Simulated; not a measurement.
## CHF3 (trifluoromethane): methods side by side

CHF3 has 5 atoms, charge 0, and is taken as a singlet. SMILES: `FC(F)F`. Geometry: relaxed at GFN2-xTB.

Quantity: the vertical electron affinity (to the doublet anion), in eV. The values are calculated.

The electron affinity is E(neutral) − E(anion): positive where the electron is bound.

| level | kind | program | value (eV) | less FCI/STO-3G | CPU time (all runs) |
| --- | --- | --- | --- | --- | --- |
| HF/STO-3G | Hartree–Fock | unnamed code | -15.45 | +0.79 | 0.86 s |
| BLYP/STO-3G | GGA | unnamed code | -14.57 | +1.67 | 28 s |
| B3LYP/STO-3G | global hybrid | unnamed code | -14.32 | +1.92 | 31 s |
| BHLYP/STO-3G | global hybrid | unnamed code | -14.44 | +1.80 | 18 s |
| CAM-B3LYP/STO-3G | range-separated hybrid | unnamed code | -14.34 | +1.90 | 41 s |
| B2PLYP/STO-3G | double hybrid | unnamed code | -14.97 | +1.27 | 29 s |
| MP2/STO-3G | perturbation theory | unnamed code | -16.16 | +0.08 | 0.74 s |
| CCSD(T)/STO-3G | coupled cluster or CI | unnamed code | -16.24 | 0.00 | 1.5 s |
| FCI/STO-3G | exact in the basis | unnamed code | -16.24 | 0.00 | 49 s |

FCI/STO-3G is exact within its basis and frozen core, so for wave-function methods in that basis the difference is their error; functionals converge differently with the basis, so for them it is only a difference. The values span -16.24 to -14.32 eV. All rows use very small basis sets, so none should be taken for the real molecule's value. Negative values mean that the anion is unbound at that level; they are set by how diffuse the basis is and aren't properties of the molecule, whose anion may well be bound. In so small a basis fixed costs decide the times, and correlated methods can beat functionals. Times are those of the runs behind each value, whatever else they computed, on shared processors: orders of magnitude only.

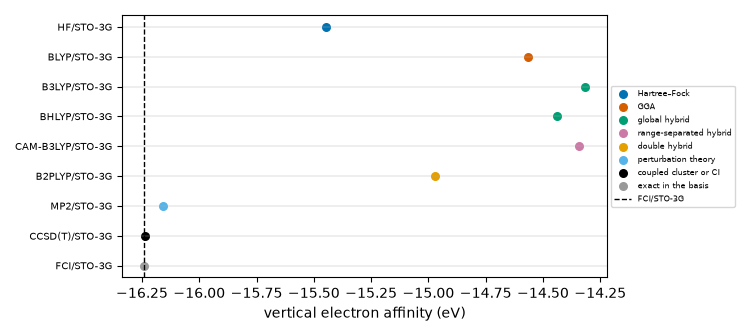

The values of the table, level by level.

Hardware used for the timed run behind this: one thread of Arm Neoverse V1. The host was shared, and the program was a development build.
